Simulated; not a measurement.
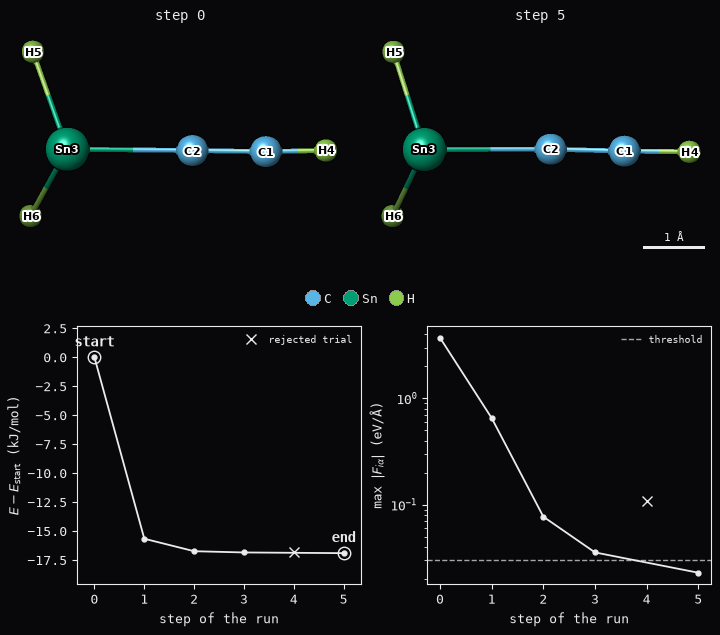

First and last geometry of a relaxation of C2H3Sn (multiplicity 2) (coarse preliminary run), with the history of the run. The picture is a ball-and-stick view, seen at a tilt.

The start comes from a force field.

Method: UKS PBE-D4/def2-SVP. Set-up: force threshold 0.03 eV/Å; at most 200 steps.

**Read the history and describe the run.**

It converged. After 4 accepted moves (5 points after the start) the energy has fallen by 16.9 kJ/mol. The largest force component goes from 3.7 to 0.023 eV/Å. The line search rejected the trial step at point 4 of the run, counted from 0. The atom that moves furthest after the best rigid fit is H4 (0.066 Å). Largest moves by element: H 0.066 Å, Sn 0.062 Å, C 0.055 Å. Some distances before and after: C1–H4 1.000 → 1.083 Å, C2–Sn3 2.085 → 2.107 Å, Sn3–H5 1.752 → 1.742 Å, C1–C2 1.226 → 1.233 Å. Among the angles between lasting bonds that change: C2–Sn3–H6 110.8° → 106.8°, C1–C2–Sn3 177.8° → 174.3°, C2–Sn3–H5 109.9° → 106.7°.

Cost: a run of the calculation behind this (6 atoms in its input) took 9.6 s of wall time on 2 threads (processor not recorded). The program was a development build.
